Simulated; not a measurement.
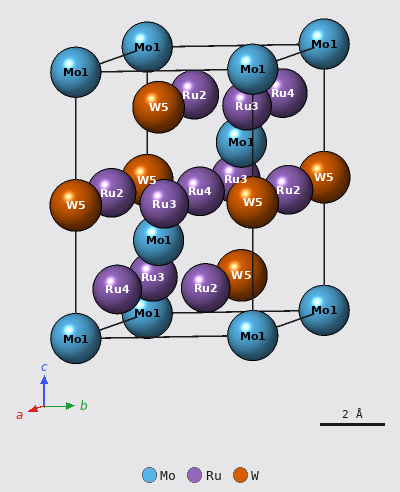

Fig. 1: The starting structure (spheres-only view of the cell 3 times as large as that of the calculation, set on its symmetry axes, seen slightly off an axis; atoms are numbered from 1 in the order of the input). An atom can appear more than once, as a periodic image.

Run report: MoRu3W, geometry relaxation (part 1 of 3)

- system: MoRu3W (5 atoms in the cell)
- method: DFT PBE, scalar-relativistic, plane waves, PAW, no spin polarisation

The structure was made by a generator, so it may or may not be a known phase. Figures and captions count atoms from 1; the log counts them from 0 in places.

Input:
```yaml
crystal:
  lattice:
    - [2.82501067, 1.63102067, 2.85138643]
    - [-2.82501067, 1.63102067, 2.85138643]
    - [0.0, -3.26204134, 2.85138643]
  atoms:
    - { symbol: Mo, position: [0.0, 0.0, 0.0] }
    - { symbol: Ru, position: [0.0, 0.0, 0.5] }
    - { symbol: Ru, position: [0.5, 0.0, 0.0] }
    - { symbol: Ru, position: [0.0, 0.5, 0.0] }
    - { symbol: W, position: [0.5, 0.5, 0.5] }
basis:
  ecutwfc: 420
kpoints:
  mp_grid: { grid: [6, 6, 6] }
hamiltonian:
  xc: pbe
scf:
  occupations: { method: gaussian, width: 0.1 }
  lower_state_search: "off"
output:
  forces: true
  stress: true
  eigenvalues: true
relax:
  adjacent_minimum: "off"
  f_tol: 0.04
  max_steps: 70
  cell: { stress_tol: 0.4 }
```

Hardware: 1 thread of Intel Xeon @ 2.70GHz, 189 GiB of memory available, shared host.

Run as:
```bash
dft run input.yaml --threads 1 --pin off --max-ram 2560MiB --backend cpu --events-out ev --progress --plain --runs-dir out
```

The program's output:
```
Engine: dft, x86_64-unknown-linux-gnu
Pseudopotentials: kind: paw
Pseudopotential: Mo, paw, valence charge 14, recommended cutoff 420 eV (normal), Mo.paw
Pseudopotential: Ru, paw, valence charge 16, recommended cutoff 420 eV (normal), Ru.paw
Pseudopotential: W, paw, valence charge 14, recommended cutoff 420 eV (normal), W.paw
Functional definition: PBE
  parameter kappa = 0.804
  parameter beta = 0.06672455060314922
  exchange = pbe_x(kappa = kappa, mu = beta*pi^2/3)
  correlation = pbe_c(beta = beta)
Crystal: 5 atoms, lattice volume = 78.829 Å³
Basis set: ecut = 420 eV, 1533 PW (Γ), exchange–correlation on 60×60×60 points (8 copies of the dense FFT grid, shifted against one another)
Bands: 46, of which v1, the nominal top of the filled ones, is band 38 counted from 1 (37 counted from 0)
Symmetry: 12 space group operations
Space group: R-3m (ITA 166), of the structure as read, at distance tolerance 4.3e-5 Å
k-points: 32 of 216
Non-local potential: Mo, projectors of the file, l = 0: 3, l = 1: 2, l = 2: 2, l = 3: 1
Non-local potential: Ru, projectors of the file, l = 0: 3, l = 1: 2, l = 2: 2, l = 3: 1
Non-local potential: W, projectors of the file, l = 0: 3, l = 1: 2, l = 2: 2, l = 3: 1
PAW form: soft (Blöchl's): semilocal exchange-correlation on the pseudo side does not see the compensation charge
PAW one-centre angular grid: Mo, 590 points (default); XC on 64 Gauss nodes
PAW one-centre angular grid: Ru, 590 points (default); XC on 64 Gauss nodes
PAW one-centre angular grid: W, 590 points (default); XC on 64 Gauss nodes
Initial density: superposition of atomic densities (neutral atoms: chi_scale 0, normalization atom), corrected by the library's trained network
Initial wavefunctions: pseudopotential atomic-orbital guess
Functional: x = pbe(κ = 0.804, μ = 0.2195149727645171), c = pbe(β = 0.06672455060314922)
SCF iter   1: F=—  HF=-32967.077162 eV  |F-HF|=—  |Δ(HF+E_count)|=         —  Δρ=4.04e-2  dr2=3.32e0  ethr=1.77e-3  ⟨swp⟩=4.9  Hψ=5699  notcnv=0
preconditioner: auto → Kerker (q_TF=auto, 2.712 Å⁻¹)  [metal: Δε(μ)=0.038 eV  Ē_g=5.093 eV  σ=0.100 eV  W_gap=0.21  n_scr=26 (ndim 8)  ℏωp=25.1 eV  f_vac=0.000  D(μ)=2.79/eV (n_scr^D=20)]
SCF iter   2: F=—  HF=-32966.846179 eV  |F-HF|=—  |Δ(HF+E_count)|=   2.31e-1  Δρ=1.88e-2  dr2=8.26e-1  ethr=1.77e-3  ⟨swp⟩=1.8  Hψ=1800  notcnv=0  defer=7
SCF iter   3: F=—  HF=-32966.770162 eV  |F-HF|=—  |Δ(HF+E_count)|=   7.60e-2  Δρ=2.71e-3  dr2=7.58e-3  ethr=1.09e-3  ⟨swp⟩=2.0  Hψ=1696  notcnv=0  defer=41
SCF iter   4: F=—  HF=-32966.768311 eV  |F-HF|=—  |Δ(HF+E_count)|=   1.85e-3  Δρ=8.68e-4  dr2=1.44e-3  ethr=9.97e-6  ⟨swp⟩=2.3  Hψ=2251  notcnv=0  defer=52
SCF iter   5: F=—  HF=-32966.768152 eV  |F-HF|=—  |Δ(HF+E_count)|=   1.59e-4  Δρ=2.48e-4  dr2=8.02e-5  ethr=1.90e-6  ⟨swp⟩=1.8  Hψ=1592  notcnv=0  defer=52
SCF iter   6: F=—  HF=-32966.768315 eV  |F-HF|=—  |Δ(HF+E_count)|=   1.63e-4  Δρ=6.66e-5  dr2=5.54e-6  ethr=1.06e-7  ⟨swp⟩=2.2  Hψ=2032  notcnv=0  defer=66
SCF iter   7: F=—  HF=-32966.768315 eV  |F-HF|=—  |Δ(HF+E_count)|=   4.18e-7  Δρ=1.10e-5  dr2=1.63e-7  ethr=7.29e-9  ⟨swp⟩=2.1  Hψ=2225  notcnv=0  defer=66
SCF iter   8: F=-32966.768315 eV  HF=-32966.768315 eV  |F-HF|=1.78e-9  |Δ(HF+E_count)|=   1.04e-8  Δρ=2.66e-6  dr2=4.63e-9  ethr=1.32e-10  ⟨swp⟩=9.1  Hψ=5212  notcnv=0
SCF 1 converged in 8 iterations: F = -32966.768315 eV  dr2 = 4.63e-9
  greatest PAW one-centre occupation: 1.000 electrons in one spin orbital (limit 2), on the W atom at site 4 (counted from 0), in its partial waves of l = 0
relax step   1: F+E_penalty+E_count = -32966.76831463 eV  Δ(F+E_penalty+E_count) = +0.000e0 eV  max|allowed force component| = 5.932e-29 eV/Å  Δτ_max = 0.0000 Å  P = +40.909 GPa  Ω = 78.829 Å³  (8 SCF iters, dr2 threshold 1.00e-7 eV, accepted)
Crystal: 5 atoms, lattice volume = 86.444 Å³
Basis set: ecut = 420 eV, 1725 PW (Γ), exchange–correlation on 60×60×60 points (8 copies of the dense FFT grid, shifted against one another)
Initial density: handed on by an earlier stage of this run
Initial wavefunctions: those handed on with the density
iter 1 solved again at ethr=2.55e-4 eV; its pass at ethr=3.10e-3 eV (dr2=1.94e-1 eV) is discarded
SCF iter   1: F=—  HF=-32968.242435 eV  |F-HF|=—  |Δ(HF+E_count)|=         —  Δρ=1.01e-2  dr2=1.98e-1  ethr=2.55e-4  ⟨swp⟩=2.0  Hψ=6330  notcnv=0
preconditioner: auto → Kerker (q_TF=auto, 2.670 Å⁻¹)  [metal: Δε(μ)=0.006 eV  Ē_g=4.450 eV  σ=0.100 eV  W_gap=0.04  n_scr=26 (ndim 8)  ℏωp=24.0 eV  f_vac=0.000  D(μ)=3.73/eV (n_scr^D=26)]
SCF iter   2: F=—  HF=-32968.228701 eV  |F-HF|=—  |Δ(HF+E_count)|=   1.37e-2  Δρ=5.12e-3  dr2=5.43e-2  ethr=2.55e-4  ⟨swp⟩=1.1  Hψ=1478  notcnv=0
SCF iter   3: F=—  HF=-32968.222987 eV  |F-HF|=—  |Δ(HF+E_count)|=   5.71e-3  Δρ=6.62e-4  dr2=6.35e-4  ethr=7.15e-5  ⟨swp⟩=1.9  Hψ=1603  notcnv=0
SCF iter   4: F=—  HF=-32968.222980 eV  |F-HF|=—  |Δ(HF+E_count)|=   6.88e-6  Δρ=1.19e-4  dr2=1.06e-5  ethr=8.35e-7  ⟨swp⟩=2.2  Hψ=1953  notcnv=0
SCF iter   5: F=—  HF=-32968.223137 eV  |F-HF|=—  |Δ(HF+E_count)|=   1.57e-4  Δρ=3.28e-5  dr2=1.23e-6  ethr=1.39e-8  ⟨swp⟩=2.1  Hψ=2492  notcnv=0
SCF iter   6: F=-32968.223137 eV  HF=-32968.223137 eV  |F-HF|=2.44e-8  |Δ(HF+E_count)|=   4.17e-8  Δρ=9.02e-6  dr2=9.07e-8  ethr=6.58e-10  ⟨swp⟩=5.3  Hψ=5321  notcnv=0
SCF 2 converged in 6 iterations: F = -32968.223137 eV  dr2 = 9.07e-8
relax step   2: F+E_penalty+E_count = -32968.22313709 eV  Δ(F+E_penalty+E_count) = -1.455e0 eV  max|allowed force component| = 1.047e-28 eV/Å  Δτ_max = 0.0000 Å  P = +13.397 GPa  Ω = 86.444 Å³  energy of the carried Pulay correction = -2.831e-3 eV  (6 SCF iters, dr2 threshold 5.00e-7 eV, accepted)
Crystal: 5 atoms, lattice volume = 89.436 Å³
Basis set: ecut = 420 eV, 1775 PW (Γ), exchange–correlation on 60×60×60 points (8 copies of the dense FFT grid, shifted against one another)
iter 1 solved again at ethr=1.03e-4 eV; its pass at ethr=3.10e-3 eV (dr2=7.81e-2 eV) is discarded
SCF iter   1: F=—  HF=-32968.837982 eV  |F-HF|=—  |Δ(HF+E_count)|=         —  Δρ=6.93e-3  dr2=7.84e-2  ethr=1.03e-4  ⟨swp⟩=1.8  Hψ=7391  notcnv=0
preconditioner: auto → Kerker (q_TF=auto, 2.655 Å⁻¹)  [metal: Δε(μ)=0.005 eV  Ē_g=4.259 eV  σ=0.100 eV  W_gap=0.03  n_scr=26 (ndim 8)  ℏωp=23.6 eV  f_vac=0.000  D(μ)=4.40/eV (n_scr^D=50)]
SCF iter   2: F=—  HF=-32968.831085 eV  |F-HF|=—  |Δ(HF+E_count)|=   6.90e-3  Δρ=3.74e-3  dr2=2.34e-2  ethr=1.03e-4  ⟨swp⟩=1.0  Hψ=1474  notcnv=0
SCF iter   3: F=—  HF=-32968.827824 eV  |F-HF|=—  |Δ(HF+E_count)|=   3.26e-3  Δρ=5.66e-4  dr2=3.66e-4  ethr=3.08e-5  ⟨swp⟩=1.8  Hψ=1570  notcnv=0
SCF iter   4: F=—  HF=-32968.827893 eV  |F-HF|=—  |Δ(HF+E_count)|=   6.84e-5  Δρ=1.29e-4  dr2=1.59e-5  ethr=4.81e-7  ⟨swp⟩=2.0  Hψ=2071  notcnv=0
SCF iter   5: F=—  HF=-32968.827892 eV  |F-HF|=—  |Δ(HF+E_count)|=   5.69e-7  Δρ=3.46e-5  dr2=1.58e-6  ethr=2.09e-8  ⟨swp⟩=2.5  Hψ=2445  notcnv=0
SCF iter   6: F=-32968.827892 eV  HF=-32968.827892 eV  |F-HF|=6.83e-8  |Δ(HF+E_count)|=   1.26e-7  Δρ=1.09e-5  dr2=1.17e-7  ethr=6.58e-10  ⟨swp⟩=5.4  Hψ=5417  notcnv=0
SCF 3 converged in 6 iterations: F = -32968.827892 eV  dr2 = 1.17e-7
relax step   3: F+E_penalty+E_count = -32968.82789192 eV  Δ(F+E_penalty+E_count) = -6.048e-1 eV  max|allowed force component| = 1.140e-28 eV/Å  Δτ_max = 0.0000 Å  P = +5.448 GPa  Ω = 89.436 Å³  energy of the carried Pulay correction = -3.748e-3 eV  (6 SCF iters, dr2 threshold 5.00e-7 eV, accepted)
Crystal: 5 atoms, lattice volume = 89.094 Å³
Basis set: ecut = 420 eV, 1757 PW (Γ), exchange–correlation on 60×60×60 points (8 copies of the dense FFT grid, shifted against one another)
iter 1 solved again at ethr=7.60e-5 eV; its pass at ethr=3.10e-3 eV (dr2=5.78e-2 eV) is discarded
SCF iter   1: F=—  HF=-32969.333056 eV  |F-HF|=—  |Δ(HF+E_count)|=         —  Δρ=7.65e-3  dr2=5.80e-2  ethr=7.60e-5  ⟨swp⟩=1.0  Hψ=7526  notcnv=0
preconditioner: auto → Kerker (q_TF=auto, 2.657 Å⁻¹)  [metal: Δε(μ)=0.010 eV  Ē_g=4.281 eV  σ=0.100 eV  W_gap=0.06  n_scr=20 (ndim 8)  ℏωp=23.6 eV  f_vac=0.000  D(μ)=5.75/eV (n_scr^D=50)]
SCF iter   2: F=—  HF=-32969.325723 eV  |F-HF|=—  |Δ(HF+E_count)|=   7.33e-3  Δρ=4.35e-3  dr2=2.04e-2  ethr=7.60e-5  ⟨swp⟩=1.0  Hψ=1474  notcnv=0
SCF iter   3: F=—  HF=-32969.321800 eV  |F-HF|=—  |Δ(HF+E_count)|=   3.92e-3  Δρ=6.67e-4  dr2=5.05e-4  ethr=2.68e-5  ⟨swp⟩=2.2  Hψ=2076  notcnv=0
SCF iter   4: F=—  HF=-32969.321720 eV  |F-HF|=—  |Δ(HF+E_count)|=   8.03e-5  Δρ=1.55e-4  dr2=2.88e-5  ethr=6.65e-7  ⟨swp⟩=2.1  Hψ=1900  notcnv=0
SCF iter   5: F=—  HF=-32969.321854 eV  |F-HF|=—  |Δ(HF+E_count)|=   1.34e-4  Δρ=3.70e-5  dr2=1.74e-6  ethr=3.79e-8  ⟨swp⟩=2.0  Hψ=1948  notcnv=0
SCF iter   6: F=-32969.321854 eV  HF=-32969.321854 eV  |F-HF|=3.51e-8  |Δ(HF+E_count)|=   1.33e-7  Δρ=1.05e-5  dr2=1.26e-7  ethr=6.58e-10  ⟨swp⟩=5.5  Hψ=6050  notcnv=0
SCF 4 converged in 6 iterations: F = -32969.321854 eV  dr2 = 1.26e-7
relax step   4: F+E_penalty+E_count = -32969.32185365 eV  Δ(F+E_penalty+E_count) = -4.940e-1 eV  max|allowed force component| = 5.512e-29 eV/Å  Δτ_max = 0.0000 Å  P = +6.293 GPa  Ω = 89.094 Å³  energy of the carried Pulay correction = -3.425e-3 eV  (6 SCF iters, dr2 threshold 5.00e-7 eV, accepted)
Crystal: 5 atoms, lattice volume = 90.054 Å³
Basis set: ecut = 420 eV, 1745 PW (Γ), exchange–correlation on 60×60×60 points (8 copies of the dense FFT grid, shifted against one another)
iter 1 solved again at ethr=5.81e-5 eV; its pass at ethr=3.10e-3 eV (dr2=4.41e-2 eV) is discarded
SCF iter   1: F=—  HF=-32969.685113 eV  |F-HF|=—  |Δ(HF+E_count)|=         —  Δρ=6.40e-3  dr2=4.48e-2  ethr=5.81e-5  ⟨swp⟩=1.1  Hψ=7397  notcnv=0
preconditioner: auto → Kerker (q_TF=auto, 2.652 Å⁻¹)  [metal: Δε(μ)=0.017 eV  Ē_g=4.221 eV  σ=0.100 eV  W_gap=0.09  n_scr=20 (ndim 8)  ℏωp=23.5 eV  f_vac=0.000  D(μ)=6.46/eV (n_scr^D=74)]
SCF iter   2: F=—  HF=-32969.680829 eV  |F-HF|=—  |Δ(HF+E_count)|=   4.28e-3  Δρ=3.57e-3  dr2=1.50e-2  ethr=5.81e-5  ⟨swp⟩=1.0  Hψ=1474  notcnv=0
SCF iter   3: F=—  HF=-32969.678680 eV  |F-HF|=—  |Δ(HF+E_count)|=   2.15e-3  Δρ=5.15e-4  dr2=3.12e-4  ethr=1.98e-5  ⟨swp⟩=1.6  Hψ=1668  notcnv=0
SCF iter   4: F=—  HF=-32969.678797 eV  |F-HF|=—  |Δ(HF+E_count)|=   1.17e-4  Δρ=1.32e-4  dr2=1.89e-5  ethr=4.11e-7  ⟨swp⟩=2.2  Hψ=2274  notcnv=0
SCF iter   5: F=—  HF=-32969.678797 eV  |F-HF|=—  |Δ(HF+E_count)|=   3.14e-7  Δρ=4.03e-5  dr2=2.44e-6  ethr=2.48e-8  ⟨swp⟩=2.1  Hψ=2401  notcnv=0
SCF iter   6: F=-32969.678796 eV  HF=-32969.678797 eV  |F-HF|=1.86e-7  |Δ(HF+E_count)|=   1.75e-7  Δρ=1.55e-5  dr2=3.07e-7  ethr=6.58e-10  ⟨swp⟩=5.4  Hψ=5410  notcnv=0
SCF 5 converged in 6 iterations: F = -32969.678796 eV  dr2 = 3.07e-7
  greatest PAW one-centre occupation: 1.000 electrons in one spin orbital (limit 2), on the Ru atom at site 2 (counted from 0), in its partial waves of l = 0
relax step   5: F+E_penalty+E_count = -32969.67879649 eV  Δ(F+E_penalty+E_count) = -3.569e-1 eV  max|allowed force component| = 5.343e-29 eV/Å  Δτ_max = 0.0000 Å  P = +3.941 GPa  Ω = 90.054 Å³  energy of the carried Pulay correction = -3.574e-3 eV  (6 SCF iters, dr2 threshold 5.00e-7 eV, accepted)
Crystal: 5 atoms, lattice volume = 91.348 Å³
iter 1 solved again at ethr=8.27e-5 eV; its pass at ethr=3.10e-3 eV (dr2=6.29e-2 eV) is discarded
SCF iter   1: F=—  HF=-32969.842207 eV  |F-HF|=—  |Δ(HF+E_count)|=         —  Δρ=6.38e-3  dr2=6.38e-2  ethr=8.27e-5  ⟨swp⟩=1.1  Hψ=7453  notcnv=0
preconditioner: auto → Kerker (q_TF=auto, 2.646 Å⁻¹)  [metal: Δε(μ)=0.023 eV  Ē_g=4.146 eV  σ=0.100 eV  W_gap=0.13  n_scr=20 (ndim 8)  ℏωp=23.3 eV  f_vac=0.000  D(μ)=7.20/eV (n_scr^D=88)]
SCF iter   2: F=—  HF=-32969.837406 eV  |F-HF|=—  |Δ(HF+E_count)|=   4.80e-3  Δρ=3.46e-3  dr2=2.01e-2  ethr=8.27e-5  ⟨swp⟩=1.0  Hψ=1474  notcnv=0
SCF iter   3: F=—  HF=-32969.835153 eV  |F-HF|=—  |Δ(HF+E_count)|=   2.25e-3  Δρ=4.83e-4  dr2=2.96e-4  ethr=2.64e-5  ⟨swp⟩=1.3  Hψ=1512  notcnv=0
SCF iter   4: F=—  HF=-32969.835283 eV  |F-HF|=—  |Δ(HF+E_count)|=   1.30e-4  Δρ=1.23e-4  dr2=1.70e-5  ethr=3.89e-7  ⟨swp⟩=2.0  Hψ=2117  notcnv=0
SCF iter   5: F=—  HF=-32969.835283 eV  |F-HF|=—  |Δ(HF+E_count)|=   4.29e-7  Δρ=3.76e-5  dr2=2.16e-6  ethr=2.24e-8  ⟨swp⟩=2.2  Hψ=2491  notcnv=0
SCF iter   6: F=-32969.835283 eV  HF=-32969.835283 eV  |F-HF|=9.57e-8  |Δ(HF+E_count)|=   4.59e-8  Δρ=1.17e-5  dr2=1.89e-7  ethr=6.58e-10  ⟨swp⟩=5.6  Hψ=6000  notcnv=0
SCF 6 converged in 6 iterations: F = -32969.835283 eV  dr2 = 1.89e-7
  greatest PAW one-centre occupation: 1.000 electrons in one spin orbital (limit 2), on the Ru atom at site 3 (counted from 0), in its partial waves of l = 0
relax step   6: F+E_penalty+E_count = -32969.83528319 eV  Δ(F+E_penalty+E_count) = -1.565e-1 eV  max|allowed force component| = 3.319e-28 eV/Å  Δτ_max = 0.0000 Å  P = +0.430 GPa  Ω = 91.348 Å³  energy of the carried Pulay correction = -3.836e-3 eV  (6 SCF iters, dr2 threshold 5.00e-7 eV, accepted)
Crystal: 5 atoms, lattice volume = 91.497 Å³
iter 1 solved again at ethr=1.74e-6 eV; its pass at ethr=3.10e-3 eV (dr2=1.32e-3 eV) is discarded
```

Cost: the PBE cell relaxation behind this (5 atoms in its input) took 72 s on one thread of Intel Xeon at 2.7 GHz. The machine was shared with other jobs. The program was a development build.
